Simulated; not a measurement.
# BiSb4O: one candidate of a structure search

Where does this trial cell of BiSb4O go when cell and atoms are let free?

Program: an electronic-structure code. Level of theory: DFT PBE, scalar-relativistic, plane waves, PAW. These are calculated values, not measurements.

### 1 The starting structure

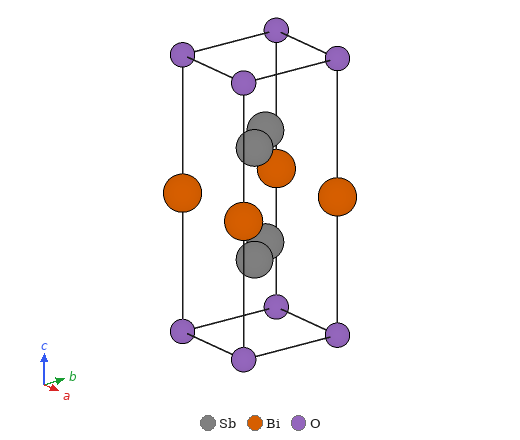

Start, viewed slightly off an axis; antimony grey, bismuth orange, oxygen purple. Atoms on the faces are drawn again on the opposite ones.

As a file:

```xyz
6
Lattice="4.8149 0.0000 0.0000 -2.4075 4.1698 0.0000 0.0000 0.0000 8.7065" Properties=species:S:1:pos:R:3 pbc="T T T"
Sb    0.0000    2.7799    6.1111
Sb    2.4075    1.3899    6.1111
Sb    2.4075    1.3899    2.5954
Sb    0.0000    2.7799    2.5954
Bi    0.0000    0.0000    4.3533
O     0.0000    0.0000    0.0000
```

A structure generator made this guess: random cell by space group and Wyckoff sites (P6/mmm, No. 191). Its size is a rough estimate.

### 2 Probe: one point on a coarse mesh

Contents of input.yaml:

```yaml
crystal:
  lattice:
    - [4.81491085, 0.0, 0.0]
    - [-2.40745543, 4.16983511, 0.0]
    - [0.0, 0.0, 8.70651378]
  atoms:
    - { symbol: Sb, position: [0.33333333, 0.66666667, 0.70189954] }
    - { symbol: Sb, position: [0.66666667, 0.33333333, 0.70189954] }
    - { symbol: Sb, position: [0.66666667, 0.33333333, 0.29810046] }
    - { symbol: Sb, position: [0.33333333, 0.66666667, 0.29810046] }
    - { symbol: Bi, position: [0.0, 0.0, 0.5] }
    - { symbol: O, position: [0.0, 0.0, 0.0] }
basis:
  ecutwfc: 420
kpoints:
  mp_grid: { grid: [6, 6, 2] }
hamiltonian:
  xc: pbe
scf:
  occupations: { method: gaussian, width: 0.1 }
  lower_state_search: "off"
output:
  forces: true
  stress: true
  eigenvalues: true
```

The run is started by

```console
dft run input.yaml --threads 1 --pin off --max-ram 2560MiB --backend cpu --events-out ev --progress --plain --runs-dir out
```

The program printed, shortened:

```text
[...]
SCF converged after 8 iterations
Free energy (F): -38894.420146 eV
[...]
E sigma→0 (E₀):  -38894.404177 eV
Entropy (-TS):   -0.031939 eV (-5.323 meV/atom)
Fermi energy:    8.237146 eV
[...]
--- Forces (eV/Å), atoms counted from 1 ---
  atom   1  Sb    -0.00000000     0.00000000     0.75149196
  atom   2  Sb     0.00000000    -0.00000000     0.75149196
  atom   3  Sb     0.00000000    -0.00000000    -0.75149196
  atom   4  Sb    -0.00000000     0.00000000    -0.75149196
  atom   5  Bi    -0.00000000     0.00000000     0.00000000
  atom   6  O      0.00000000    -0.00000000     0.00000000
[...]
--- Stress (GPa, compression-positive) ---
       12.976283       0.000000       0.000000
       -0.000000      12.976283       0.000000
        0.000000       0.000000      -3.200681
  P = ⅓ Tr σ = 7.5840 GPa (75.840 kbar)
--- Band table (eV; the first three rows and the last of 14) ---
[...]
```

Wall time 7.2 s (1 thread of Intel Xeon Platinum 8259CL at 2.50GHz (Skylake/Cascade Lake), shared host); peak memory 0.53 GiB.

Read-out: pressure 7.6 GPa, largest force 0.75 eV/Å, gap on this mesh none (metal). A guess like this is first relaxed loosely on the coarse mesh.

(Continued in part 2 of 4.)
